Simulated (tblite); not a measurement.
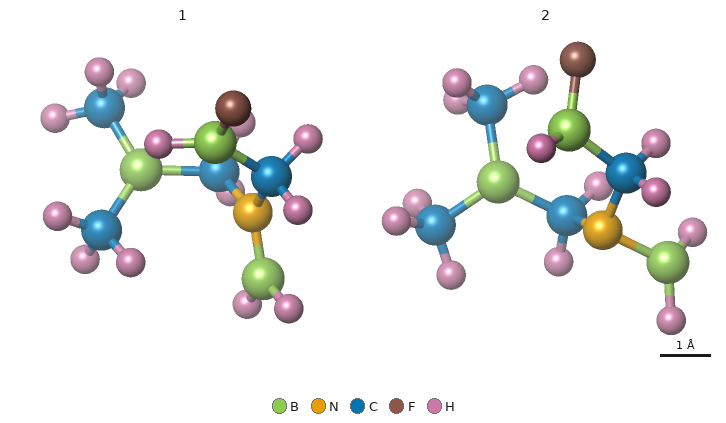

Two geometries of C4H13B3FN, drawn at one scale. One is the start of a relaxation, the other its converged end. A ball-and-stick model, seen at a tilt.

Method: GFN2-xTB geometry optimisation, gas phase in tblite. 

> Which one is relaxed?

Structure 1 is the relaxed one. The largest move after the best rigid fit is that of an H atom, 2.40 Å. Largest moves by element: H 2.40 Å, F 1.74 Å, C 0.98 Å, B 0.92 Å, N 0.63 Å. Near-neighbour distances that change, for instance: B–N 1.554 → 1.375 Å, B–F 1.446 → 1.318 Å, C–H 1.130 → 1.091 Å, C–N 1.426 → 1.460 Å. Among the angles between lasting bonds that change: B–N–C 102.4° → 123.6°, B–N–C 106.0° → 123.6°, H–C–H 114.9° → 106.2°. Over 268 geometry steps the energy falls by 285.4 kJ/mol. The run took 3.4 s on 1 thread of Arm Neoverse N1 (shared host).
